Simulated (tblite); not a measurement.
## Geometry relaxation, with input and output: C$_{2}$H$_{3}$F$_{3}$W

- system: C$_{2}$H$_{3}$F$_{3}$W (W(CMe)F3)
- method: GFN1-xTB, R-SCC, GB solvent (tblite 0.8.0)

The geometry comes from this level: GFN2-xTB.

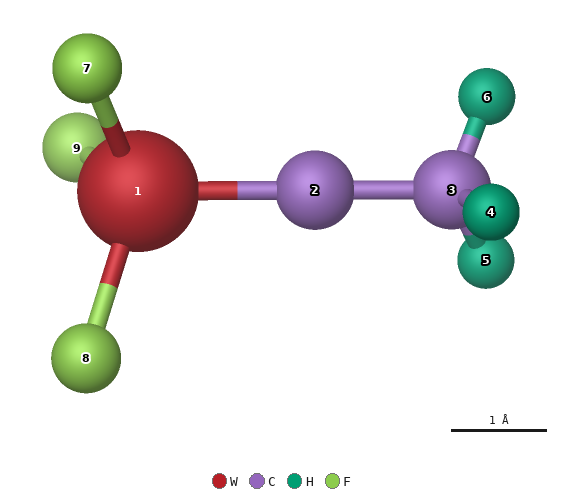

*The input geometry (ball-and-stick view, seen on its broad side; atoms are numbered from 1 in the order of the input). Sticks mark near contacts.*

Bond lengths as drawn: C–C 1.44 Å, C–H 1.09 Å, C–W 1.86 Å and F–W 1.91 Å.

Results in brief:

- outcome: converged
- total energy: −23.644215 hartree
- largest force: 0.005 eV/Å
- zero-point energy: 0.046358 hartree
- dipole moment: 4.67 D
- wavenumbers, lowest and highest: 29 and 2993 cm⁻¹
- hardware: 1 thread of Intel Xeon (Granite Rapids), 160 GiB of memory available, shared host
- wall time: 1.1 s
- peak memory: 0.12 GiB

Remarks:

Settings chosen away from the usual ones: epsilon; guess; kernel; solvent_model.

The input (xtb_job.py):
```python
# GFN1-xTB harmonic vibrations with ASE
import json
import numpy as np
from ase import Atoms
from tblite.ase import TBLite
from ase.units import Hartree
from ase.units import Debye
from ase.optimize import LBFGS
from ase.vibrations import Infrared
from ase.thermochemistry import IdealGasThermo

atoms = Atoms(
    symbols=["W", "C", "C", "H", "H", "H", "F", "F", "F"],
    positions=[
        [0.007480, 0.008850, -1.610980],
        [-0.000820, -0.004350, 0.252270],
        [-0.007280, -0.009180, 1.693000],
        [0.518320, 0.865160, 2.078590],
        [-1.031000, 0.009100, 2.069280],
        [0.484810, -0.904950, 2.073780],
        [1.830470, 0.017100, -2.177940],
        [-0.908130, 1.585370, -2.177960],
        [-0.893860, -1.567100, -2.200030],
    ],
)
start = atoms.get_positions()

atoms.calc = TBLite(
    method="GFN1-xTB",
    accuracy=0.01,
    guess="eeqbc",
    solvation=("gb", 4.81, "still"),
    verbosity=0,
)
opt = LBFGS(atoms, trajectory="opt.traj", logfile="-")
done = opt.run(fmax=0.005, steps=300)
print("converged:", done, "after", opt.nsteps, "steps")
print("Final positions (angstrom):")
for a in atoms:
    print(f"{a.symbol:<2} {a.x:12.6f} {a.y:12.6f} {a.z:12.6f}")
print(f"Energy: {atoms.get_potential_energy() / Hartree:.6f} Eh")
print(f"Dipole: {np.linalg.norm(atoms.get_dipole_moment()) / Debye:.4f} D")
for a, q in zip(atoms, atoms.get_charges()):
    print(f"{a.symbol}{a.index + 1} {q:+.4f}")
vib = Infrared(atoms, delta=0.005, nfree=2)
vib.run()
vib.summary()
nvib = 3 * len(atoms) - 6
keep = np.sort(np.argsort(np.abs(vib.get_energies()))[-nvib:])  # drop translations and rotations, keep imaginary modes
hnu = vib.get_energies()[keep]
thermo = IdealGasThermo(vib_energies=hnu, potentialenergy=atoms.get_potential_energy(), atoms=atoms, geometry="nonlinear",
                        symmetrynumber=3, spin=0.0, ignore_imag_modes=True)
G = thermo.get_gibbs_energy(temperature=298.15, pressure=100000.0)
H, S = thermo.get_enthalpy(298.15, verbose=False), thermo.get_entropy(298.15, 100000.0, verbose=False)
json.dump(dict(energy=atoms.get_potential_energy(), forces=atoms.get_forces().tolist(), dipole=atoms.get_dipole_moment().tolist(), charges=atoms.get_charges().tolist(),
               symbols=atoms.get_chemical_symbols(), start=start.tolist(), final=atoms.positions.tolist(), success=bool(done), hnu=[[e.real, e.imag] for e in hnu], G=G, H=H, S=S, zpe=thermo.get_ZPE_correction(), intensities=vib.intensities[keep].tolist()), open("results.json", "w"))
```

Launched with:
```bash
python xtb_job.py
```

Output:
```
Step     Time          Energy          fmax
LBFGS:    0 17:30:13     -643.035292        2.393755
LBFGS:    1 17:30:13     -643.205514        1.294948
LBFGS:    2 17:30:13     -643.358580        1.098750
LBFGS:    3 17:30:13     -643.373646        0.707570
LBFGS:    4 17:30:13     -643.384222        0.192962
LBFGS:    5 17:30:13     -643.386515        0.111984
LBFGS:    6 17:30:13     -643.387480        0.064646
LBFGS:    7 17:30:13     -643.388038        0.071933
LBFGS:    8 17:30:13     -643.389177        0.103256
LBFGS:    9 17:30:13     -643.390470        0.133691
LBFGS:   10 17:30:13     -643.391333        0.091051
LBFGS:   11 17:30:13     -643.391621        0.032664
LBFGS:   12 17:30:13     -643.391733        0.028793
LBFGS:   13 17:30:13     -643.391816        0.026836
LBFGS:   14 17:30:13     -643.391866        0.015945
LBFGS:   15 17:30:13     -643.391877        0.004801
converged: True after 15 steps
Final positions (angstrom):
W      0.007466     0.008756    -1.687418
C     -0.000430    -0.002550     0.177333
C     -0.007261    -0.008850     1.665891
H      0.518498     0.864834     2.069292
H     -1.030943     0.008909     2.058586
H      0.485084    -0.905015     2.062003
F      1.760144     0.017556    -2.107743
F     -0.872128     1.524350    -2.108942
F     -0.860441    -1.507989    -2.128991
Energy: -23.644216 Eh
Dipole: 4.6683 D
W1 +1.9339
C2 -0.5683
C3 +0.0064
H4 +0.0167
H5 +0.0167
H6 +0.0167
F7 -0.4741
F8 -0.4740
F9 -0.4741
-------------------------------------
 Mode    Frequency        Intensity
  #    meV     cm^-1   (D/Å)^2 amu^-1
-------------------------------------
  0    0.0i      0.0i     0.0000
  1    0.0i      0.0i     0.0000
  2    0.0i      0.0i     0.0000
  3    0.2       1.6      0.0354
  4    0.3       2.8      0.0696
  5    0.4       3.5      0.0366
  6    3.6      29.2      0.0000
  7   13.1     106.0      0.4600
  8   13.2     106.1      0.4608
  9   16.0     129.1      0.5285
 10   16.0     129.1      0.5268
 11   23.0     185.8      0.3910
 12   37.6     303.6      3.8113
 13   37.7     303.7      3.8119
 14   65.3     526.7      4.6482
 15   68.2     550.5      2.2779
 16   68.3     550.6      2.2773
 17   77.0     620.7      1.2359
 18  125.8    1014.8      0.0051
 19  125.8    1014.8      0.0051
 20  171.7    1385.0      0.0490
 21  182.6    1472.8      0.1452
 22  182.6    1472.9      0.1452
 23  185.4    1495.2      2.2119
 24  367.9    2967.6      2.4976
 25  371.0    2992.4      0.5932
 26  371.0    2992.5      0.5932
-------------------------------------
Zero-point energy: 1.262 eV
Static dipole moment: 4.668 D
Maximum force on atom in `equilibrium`: 0.0048 eV/Å

Enthalpy components at T = 298.15 K:
===============================
Enthalpy components at T = 298.15 K:
===============================
E_pot               -643.392 eV
E_ZPE                  1.261 eV
Cv_trans (0->T)        0.039 eV
Cv_rot (0->T)          0.039 eV
Cv_vib (0->T)          0.161 eV
-------------------------------
U                   -641.892 eV
===============================
(C_v -> C_p)           0.026 eV
-------------------------------
H                   -641.866 eV
===============================

Entropy components at T = 298.15 K and P = 100000.0 Pa:
=================================================
{"":15s}{"S":13s}     {"T*S:13s}
S_trans (1 bar)    0.0018508 eV/K        0.552 eV
S_rot              0.0011257 eV/K        0.336 eV
S_elec             0.0000000 eV/K        0.000 eV
S_vib              0.0011221 eV/K        0.335 eV
S (1 bar -> P)    -0.0000000 eV/K       -0.000 eV
-------------------------------------------------
S                  0.0040986 eV/K        1.222 eV
=================================================

Free energy components at T = 298.15 K and P = 100000.0 Pa:
=======================
    H       -641.866 eV
 -T*S         -1.222 eV
-----------------------
    G       -643.088 eV
=======================
```

Trajectory as extended XYZ (Å, eV, eV/Å), 12 of the 16 frames kept, from step=0 to step=15:
```
9
Properties=species:S:1:pos:R:3:forces:R:3 step=0 energy=-643.03529
W     0.0075    0.0089   -1.6110    0.0083   0.0155  -2.3937
C    -0.0008   -0.0043    0.2523    0.0072   0.0082  -1.2190
C    -0.0073   -0.0092    1.6930   -0.0128  -0.0068   0.9235
H     0.5183    0.8652    2.0786    0.0747   0.1211   0.2207
H    -1.0310    0.0091    2.0693   -0.1389   0.0019   0.2151
H     0.4848   -0.9050    2.0738    0.0693  -0.1238   0.2160
F     1.8305    0.0171   -2.1779   -1.3416  -0.0059   0.6746
F    -0.9081    1.5854   -2.1780    0.6751  -1.1630   0.6742
F    -0.8939   -1.5671   -2.2000    0.6587   1.1528   0.6886
9
Properties=species:S:1:pos:R:3:forces:R:3 step=1 energy=-643.20551
W     0.0076    0.0091   -1.6452    0.0022   0.0055  -0.7901
C    -0.0007   -0.0042    0.2349    0.0068   0.0115  -1.2949
C    -0.0075   -0.0093    1.7062    0.0001   0.0011  -0.0945
H     0.5194    0.8669    2.0817    0.0723   0.1181   0.2244
H    -1.0330    0.0091    2.0724   -0.1439   0.0017   0.2216
H     0.4858   -0.9067    2.0769    0.0688  -0.1243   0.2209
F     1.8113    0.0170   -2.1683   -1.0507  -0.0041   0.5010
F    -0.8985    1.5688   -2.1683    0.5293  -0.9110   0.5004
F    -0.8844   -1.5506   -2.1902    0.5150   0.9015   0.5112
9
Properties=species:S:1:pos:R:3:forces:R:3 step=3 energy=-643.37365
W     0.0078    0.0094   -1.6952   -0.0030  -0.0059   0.7075
C    -0.0004   -0.0037    0.1847    0.0016   0.0065  -0.2929
C    -0.0075   -0.0092    1.6958    0.0027   0.0025  -0.4726
H     0.5219    0.8709    2.0923   -0.0895  -0.1503  -0.0509
H    -1.0380    0.0092    2.0828    0.1740  -0.0035  -0.0516
H     0.4882   -0.9110    2.0872   -0.0838   0.1534  -0.0543
F     1.7573    0.0168   -2.1420   -0.0699   0.0012   0.0723
F    -0.8713    1.5219   -2.1421    0.0363  -0.0604   0.0708
F    -0.8580   -1.5043   -2.1634    0.0317   0.0565   0.0716
9
Properties=species:S:1:pos:R:3:forces:R:3 step=4 energy=-643.38422
W     0.0077    0.0093   -1.6869   -0.0018  -0.0035   0.1921
C    -0.0004   -0.0036    0.1837    0.0008   0.0035  -0.0978
C    -0.0074   -0.0092    1.6808   -0.0009   0.0004   0.0464
H     0.5198    0.8674    2.0917   -0.0785  -0.1320  -0.1124
H    -1.0339    0.0091    2.0822    0.1547  -0.0029  -0.1138
H     0.4862   -0.9074    2.0865   -0.0736   0.1354  -0.1162
F     1.7526    0.0168   -2.1389   -0.0137   0.0013   0.0679
F    -0.8689    1.5179   -2.1390    0.0080  -0.0119   0.0663
F    -0.8558   -1.5004   -2.1602    0.0049   0.0097   0.0674
9
Properties=species:S:1:pos:R:3:forces:R:3 step=5 energy=-643.38652
W     0.0077    0.0093   -1.6833   -0.0009  -0.0018  -0.0227
C    -0.0004   -0.0035    0.1836    0.0001   0.0020   0.0196
C    -0.0074   -0.0091    1.6772   -0.0008   0.0003   0.0879
H     0.5180    0.8644    2.0897   -0.0302  -0.0515  -0.0904
H    -1.0304    0.0090    2.0801    0.0607  -0.0012  -0.0926
H     0.4845   -0.9043    2.0844   -0.0283   0.0529  -0.0945
F     1.7509    0.0169   -2.1368    0.0084   0.0013   0.0650
F    -0.8680    1.5164   -2.1369   -0.0032   0.0071   0.0634
F    -0.8550   -1.4990   -2.1581   -0.0058  -0.0092   0.0645
9
Properties=species:S:1:pos:R:3:forces:R:3 step=7 energy=-643.38804
W     0.0076    0.0091   -1.6819   -0.0003  -0.0007  -0.0401
C    -0.0004   -0.0033    0.1842    0.0000   0.0015   0.0024
C    -0.0074   -0.0091    1.6765    0.0004   0.0007  -0.0281
H     0.5164    0.8616    2.0851    0.0333   0.0547  -0.0278
H    -1.0272    0.0089    2.0754   -0.0641   0.0010  -0.0306
H     0.4830   -0.9015    2.0796    0.0314  -0.0563  -0.0320
F     1.7504    0.0169   -2.1324    0.0333   0.0013   0.0528
F    -0.8677    1.5159   -2.1326   -0.0158   0.0286   0.0512
F    -0.8548   -1.4987   -2.1538   -0.0182  -0.0309   0.0524
9
Properties=species:S:1:pos:R:3:forces:R:3 step=8 energy=-643.38918
W     0.0076    0.0090   -1.6820    0.0000  -0.0001  -0.0047
C    -0.0004   -0.0032    0.1840   -0.0001   0.0012  -0.0367
C    -0.0074   -0.0090    1.6757    0.0011   0.0008  -0.1032
H     0.5165    0.8616    2.0800    0.0507   0.0842   0.0118
H    -1.0272    0.0089    2.0700   -0.0987   0.0016   0.0093
H     0.4831   -0.9015    2.0741    0.0477  -0.0867   0.0082
F     1.7515    0.0171   -2.1267    0.0421   0.0011   0.0390
F    -0.8681    1.5169   -2.1271   -0.0204   0.0364   0.0373
F    -0.8556   -1.4999   -2.1481   -0.0224  -0.0384   0.0389
9
Properties=species:S:1:pos:R:3:forces:R:3 step=10 energy=-643.39133
W     0.0075    0.0087   -1.6836    0.0004   0.0008   0.0027
C    -0.0004   -0.0027    0.1814   -0.0004   0.0003  -0.0545
C    -0.0073   -0.0088    1.6703    0.0009   0.0000  -0.0911
H     0.5186    0.8650    2.0686    0.0154   0.0264   0.0407
H    -1.0311    0.0090    2.0580   -0.0310   0.0003   0.0404
H     0.4852   -0.9050    2.0616    0.0147  -0.0280   0.0398
F     1.7565    0.0174   -2.1113    0.0329   0.0007   0.0074
F    -0.8704    1.5212   -2.1122   -0.0162   0.0286   0.0057
F    -0.8585   -1.5047   -2.1328   -0.0169  -0.0290   0.0090
9
Properties=species:S:1:pos:R:3:forces:R:3 step=11 energy=-643.39162
W     0.0074    0.0087   -1.6845    0.0003   0.0007  -0.0175
C    -0.0004   -0.0026    0.1801   -0.0004   0.0001  -0.0304
C    -0.0073   -0.0088    1.6684    0.0003  -0.0003  -0.0327
H     0.5192    0.8660    2.0679   -0.0066  -0.0104   0.0226
H    -1.0323    0.0090    2.0572    0.0121  -0.0005   0.0230
H     0.4857   -0.9061    2.0608   -0.0059   0.0096   0.0224
F     1.7578    0.0175   -2.1092    0.0215   0.0006   0.0041
F    -0.8710    1.5224   -2.1101   -0.0105   0.0187   0.0024
F    -0.8592   -1.5060   -2.1307   -0.0109  -0.0186   0.0059
9
Properties=species:S:1:pos:R:3:forces:R:3 step=12 energy=-643.39173
W     0.0075    0.0087   -1.6852    0.0001   0.0005  -0.0257
C    -0.0004   -0.0026    0.1793   -0.0004   0.0002  -0.0126
C    -0.0073   -0.0088    1.6675    0.0000  -0.0004   0.0017
H     0.5193    0.8661    2.0686   -0.0143  -0.0235   0.0080
H    -1.0324    0.0090    2.0578    0.0275  -0.0008   0.0086
H     0.4858   -0.9062    2.0614   -0.0132   0.0232   0.0079
F     1.7585    0.0175   -2.1089    0.0131   0.0006   0.0040
F    -0.8714    1.5230   -2.1099   -0.0062   0.0114   0.0024
F    -0.8596   -1.5066   -2.1304   -0.0066  -0.0111   0.0058
9
Properties=species:S:1:pos:R:3:forces:R:3 step=14 energy=-643.39187
W     0.0075    0.0088   -1.6871    0.0000   0.0002  -0.0111
C    -0.0004   -0.0026    0.1775   -0.0002   0.0004   0.0052
C    -0.0073   -0.0088    1.6660   -0.0002  -0.0003   0.0159
H     0.5187    0.8651    2.0695   -0.0068  -0.0116  -0.0051
H    -1.0313    0.0089    2.0588    0.0133  -0.0006  -0.0046
H     0.4853   -0.9053    2.0622   -0.0063   0.0112  -0.0053
F     1.7599    0.0175   -2.1082   -0.0001   0.0005   0.0016
F    -0.8720    1.5242   -2.1093    0.0005  -0.0001   0.0002
F    -0.8603   -1.5078   -2.1295    0.0000   0.0003   0.0032
9
Properties=species:S:1:pos:R:3:forces:R:3 step=15 energy=-643.39188
W     0.0075    0.0088   -1.6874    0.0000   0.0002  -0.0021
C    -0.0004   -0.0026    0.1773   -0.0002   0.0005   0.0024
C    -0.0073   -0.0089    1.6659   -0.0001  -0.0003   0.0048
H     0.5185    0.8648    2.0693   -0.0013  -0.0024  -0.0021
H    -1.0309    0.0089    2.0586    0.0025  -0.0004  -0.0017
H     0.4851   -0.9050    2.0620   -0.0012   0.0019  -0.0024
F     1.7601    0.0176   -2.1077   -0.0008   0.0004   0.0003
F    -0.8721    1.5244   -2.1089    0.0008  -0.0006  -0.0011
F    -0.8604   -1.5080   -2.1290    0.0002   0.0007   0.0018
```

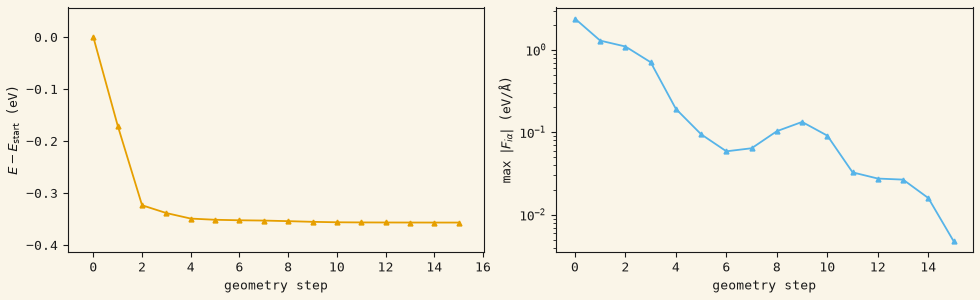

*Progress of the relaxation, step by step (steps are counted from 0).*

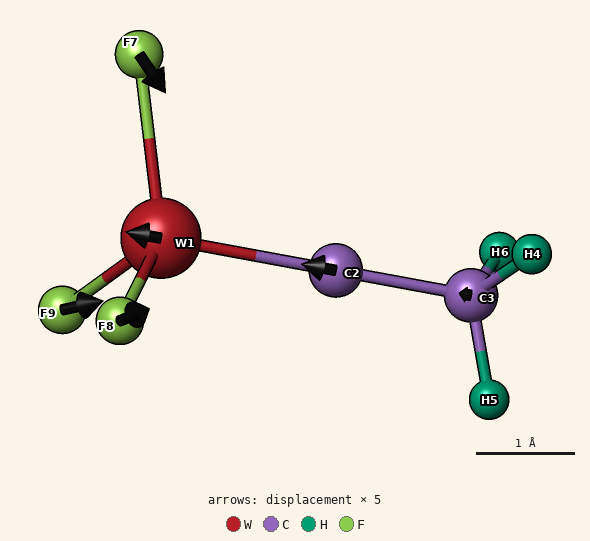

*The starting structure with the displacements as black arrows, magnified 5 times (ball-and-stick view, seen at a tilt). The two geometries are laid on each other by the best rigid fit.*

The largest moves after the best rigid fit, 0.099 Å, are those of F7 and F8. By element the largest moves are F 0.099 Å, W 0.076 Å, C 0.075 Å, H 0.012 Å. Among the contacts that change: W1–F7 1.909 → 1.802 Å, C2–C3 1.441 → 1.489 Å, C3–H4 1.091 → 1.097 Å. Among the angles that change: C2–W1–F7 107.5° → 103.7°, C2–W1–F8 107.5° → 103.7°, F7–W1–F8 111.5° → 114.6°. The energy falls by 0.357 eV in 15 geometry steps. Largest force component: 2.4 eV/Å at the start, 0.0048 eV/Å at the end. (Atoms are counted from 1 in the order of the input.)

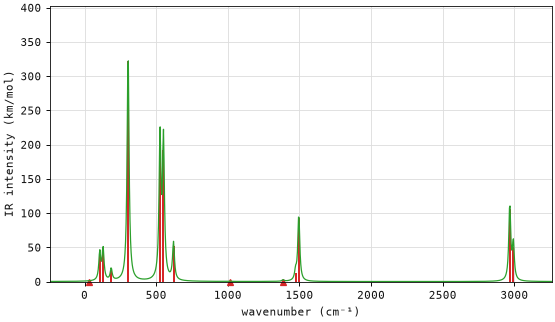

*Harmonic infrared spectrum, unscaled: sticks (degenerate modes added up, dark ones marked on the axis) with a Lorentzian envelope of 16 cm⁻¹ full width, scaled to the tallest stick.*

21 modes from 29 to 2993 cm⁻¹, none imaginary. The strongest line is at 304 cm⁻¹ (322 km/mol).

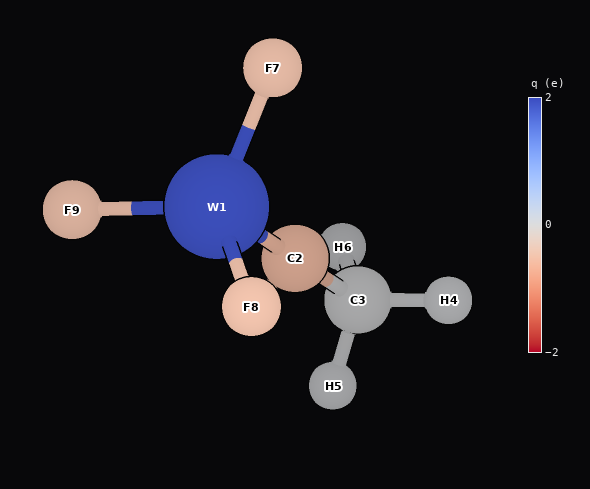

*Mulliken charges, as the colour of each atom (ball-and-stick view, seen at a tilt; atoms are numbered from 1 in the order of the input).*

By element: W +1.93, C −0.57 to +0.01, H +0.02 and F −0.47 e.
